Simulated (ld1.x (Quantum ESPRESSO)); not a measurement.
# Se: generating and testing an RRKJ potential

Do these settings give a usable potential? It is generated, then checked for transferability, scattering, ghosts and hardness.

The numbers are computed with ld1.x (Quantum ESPRESSO) 7.5 (LDA (PZ), scalar-relativistic, spin-unpolarised reference atom).

1 further run of the same task is left out (set aside as unsound or not needed).

## 1. Settings

The settings as typed:

* element: selenium (Se, Z = 34)
* type: norm-conserving RRKJ (Kleinman–Bylander form)
* frozen core: [Ar]
* valence charge: 16
* reference configuration: 3d10 4s2 4p4
* partial waves: 4s (bound): rc 1.34 bohr; 4p (bound): rc 1.52 bohr; 3d (bound): rc 0.44 bohr
* local potential: the d channel
* core correction: not asked for

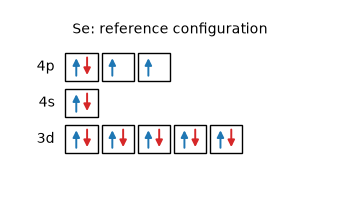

The outer shells as boxes. The arrows follow Hund's rule for the drawing; the calculation itself is spin-unpolarised.

The nodes and maxima of the atom's own shells, from an earlier all-electron run, set the scale for the radii.

All-electron outer shells of the reference configuration (LDA (PZ), scalar-relativistic, ld1.x):

```json
{"shell": "3s", "level (eV)": "-212.67", "outermost node (bohr)": "0.24", "outermost maximum (bohr)": "0.50"}
{"shell": "3p", "level (eV)": "-152.70", "outermost node (bohr)": "0.21", "outermost maximum (bohr)": "0.50"}
{"shell": "3d", "level (eV)": "-53.39", "outermost node (bohr)": "–", "outermost maximum (bohr)": "0.45"}
{"shell": "4s", "level (eV)": "-17.49", "outermost node (bohr)": "0.70", "outermost maximum (bohr)": "1.51"}
{"shell": "4p", "level (eV)": "-6.66", "outermost node (bohr)": "0.74", "outermost maximum (bohr)": "1.80"}
```

## 2. Generation

Se.in reads:

```
 &input
   title='Se', zed=34., rel=1, dft='PZ', iswitch=3,
   config='[Ar] 3d10 4s2 4p4',
   nld=3, rlderiv=1.65, eminld=-6.0, emaxld=5.0, deld=0.02
 /
 &inputp
   pseudotype=2, tm=.false., rho0=0.001, lloc=2,
   nlcc=.false.,
   file_pseudopw='Se.UPF', file_wfcaegen='ae.wfc', file_wfcncgen='nc.wfc', file_beta='beta', file_chi='chi'
 /
3
4S  1  0   2.00   0.00  1.34  1.34  0.0
4P  2  1   4.00   0.00  1.52  1.52  0.0
3D  3  2  10.00   0.00  0.44  0.44  0.0
 &test
   configts(1)='3d10 4s2 4p4'
 /
```

Started as:

```console
$ ld1.x < Se.in > Se.out
```

Output in Se.out (without the banner and most projector matrices):

```text
     Program LD1 v.7.5
     --------------------------- All-electron run ----------------------------

     Se
     scalar relativistic calculation

     atomic number is 34.00
     dft =PZ   lsd =0 sic =0 latt =0  beta=0.20 tr2=1.0E-14
     Exchange-correlation= PZ
                           (   1   1   0   0   0   0   0)
     mesh =1211 r(mesh) =  99.34906 a.u. xmin = -7.00 dx = 0.01250
     1 Ry =  13.60569312 eV, c = 137.03599908

     n l     nl                  e(Ry)          e(Ha)          e(eV)
     1 0     1S 1( 2.00)      -917.5336      -458.7668    -12483.6809
     2 0     2S 1( 2.00)      -117.9444       -58.9722     -1604.7146
     2 1     2P 1( 6.00)      -103.8482       -51.9241     -1412.9274
     3 0     3S 1( 2.00)       -15.6306        -7.8153      -212.6652
     3 1     3P 1( 6.00)       -11.2234        -5.6117      -152.7024
     3 2     3D 1(10.00)        -3.9239        -1.9619       -53.3868
     4 0     4S 1( 2.00)        -1.2852        -0.6426       -17.4855
     4 1     4P 1( 4.00)        -0.4896        -0.2448        -6.6608

     final scf error:  6.2E-15 reached in  25 iterations

     Etot =   -4853.574020 Ry,   -2426.787010 Ha,  -66036.238660 eV

     Ekin =    4950.988152 Ry,    2475.494076 Ha,   67361.625452 eV
     Encl =  -11707.512851 Ry,   -5853.756426 Ha, -159288.827085 eV
     Eh   =    2072.104553 Ry,    1036.052276 Ha,   28192.418660 eV
     Exc  =    -169.153873 Ry,     -84.576937 Ha,   -2301.455687 eV

     normalization and overlap integrals

     s(1S/1S) =  1.000000  <r> =   0.0441  <r2> =    0.0026  r(max) =   0.0287
     s(2S/2S) =  1.000000  <r> =   0.1962  <r2> =    0.0454  r(max) =   0.1651
     s(2P/2P) =  1.000000  <r> =   0.1713  <r2> =    0.0359  r(max) =   0.1318
     s(3S/3S) =  1.000000  <r> =   0.5752  <r2> =    0.3812  r(max) =   0.5021
     s(3P/3P) =  1.000000  <r> =   0.5904  <r2> =    0.4093  r(max) =   0.5021
     s(3D/3D) =  1.000000  <r> =   0.6311  <r2> =    0.4989  r(max) =   0.4487
     s(4S/4S) =  1.000000  <r> =   1.7891  <r2> =    3.6858  r(max) =   1.5085
     s(4P/4P) =  1.000000  <r> =   2.2974  <r2> =    6.2508  r(max) =   1.7970

     ------------------------ End of All-electron run ------------------------

     --------------------- Generating NC pseudopotential ---------------------

      Generating local pot.: lloc=2, matching radius rcloc =   0.4400

      Wfc   4S  rcut= 1.348  Estimated cut-off energy=       23.36 Ry
      Using 4 Bessel functions for this wfc, rho(0) = 0.001
      This function has    0 nodes for 0 < r <    1.348

      Wfc   4P  rcut= 1.528  Estimated cut-off energy=       73.41 Ry
      This function has    0 nodes for 0 < r <    1.528

     ------------------- End of pseudopotential generation -------------------

     [... the all-electron block is printed once more ...]


     Computing logarithmic derivative in   1.65683
     Computing logarithmic derivative in   1.65683
     Computing the partial wave expansion
     R is outside the sphere for l=    0 j= 0.00
     R is outside the sphere for l=    1 j= 0.00
       no projector for channel:   2

     ---------------------- Testing the pseudopotential ----------------------

     Se
     scalar relativistic calculation

     atomic number is 34.00   valence charge is 16.00
     dft =PZ   lsd =0 sic =0 latt =0  beta=0.20 tr2=1.0E-14
     mesh =1211 r(mesh) =  99.34906 xmin = -7.00 dx = 0.01250

     n l     nl             e AE (Ry)        e PS (Ry)    De AE-PS (Ry)
     3 2     3D   1(10.00)       -3.92386       -3.92192       -0.00194
     1 0     4S   1( 2.00)       -1.28516       -1.28517        0.00001
     2 1     4P   1( 4.00)       -0.48956       -0.48956        0.00000

     eps = 7.8E-15  iter = 18

     Etot =   -4853.574020 Ry,   -2426.787010 Ha,  -66036.238660 eV
     Etotps =  -261.636573 Ry,    -130.818287 Ha,   -3559.746924 eV

     Ekin =     383.540989 Ry,     191.770495 Ha,    5218.341001 eV
     Encl =    -848.988173 Ry,    -424.494086 Ha,  -11551.072541 eV
     Ehrt =     226.634292 Ry,     113.317146 Ha,    3083.516633 eV
     Ecxc =     -27.641819 Ry,     -13.820909 Ha,    -376.086102 eV
     Epseu=       4.818136 Ry,       2.409068 Ha,      65.554085 eV

     ---------------------- End of pseudopotential test ----------------------
```

It took 2.1 s on 1 thread, shared host. (Generation and the later configuration tests together.)

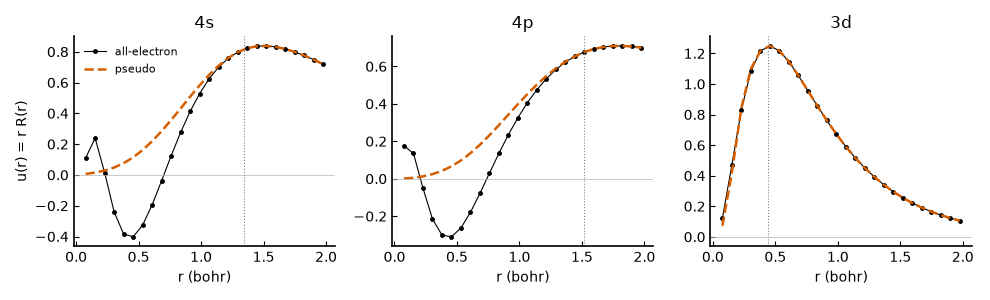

All-electron and pseudo partial waves (4s, 4p, 3d), with the matching radii dotted. The curves join 26 sampled radii, too few to resolve the innermost nodes.

(Continued in part 2 of 2.)
